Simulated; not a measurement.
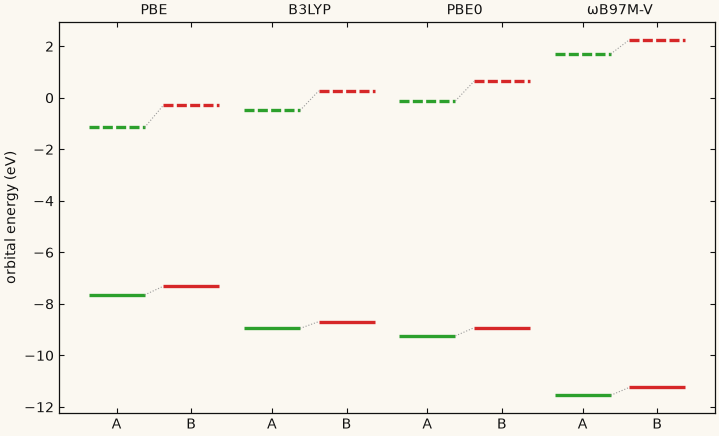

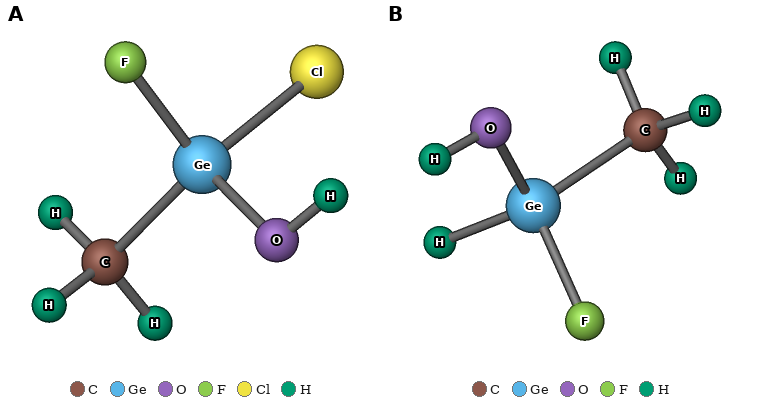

One change: A, CH₄ClFGeO (SMILES [CH3][Ge@]([OH])([F])[Cl]), becomes B, CH₅FGeO (SMILES [CH3][Ge@H]([OH])[F]). Cl on Ge is replaced by H. HOMO (solid) and LUMO (dashed) computed in def2-TZVPP at PBE0-D4/def2-TZVP geometries, both minima by their frequencies, gas phase. Empty levels above zero depend strongly on the basis.

> What does the change do to HOMO and LUMO?

PBE: the HOMO rises by 0.34 eV, the LUMO rises by 0.86 eV, and the separation goes from 6.50 to 7.02 eV. B3LYP: the HOMO rises by 0.26 eV, the LUMO rises by 0.76 eV, and the separation goes from 8.46 to 8.96 eV. PBE0: the HOMO rises by 0.32 eV, the LUMO rises by 0.77 eV, and the separation goes from 9.12 to 9.57 eV. ωB97M-V: the HOMO rises by 0.31 eV, the LUMO rises by 0.55 eV, and the separation goes from 13.25 to 13.49 eV.

> Do the functionals agree on the effect?

They agree on the direction for both levels; the HOMO shift lies between 0.26 and 0.34 eV and the LUMO shift between 0.55 and 0.86 eV, while the separations themselves differ by up to 6.7 eV between functionals.
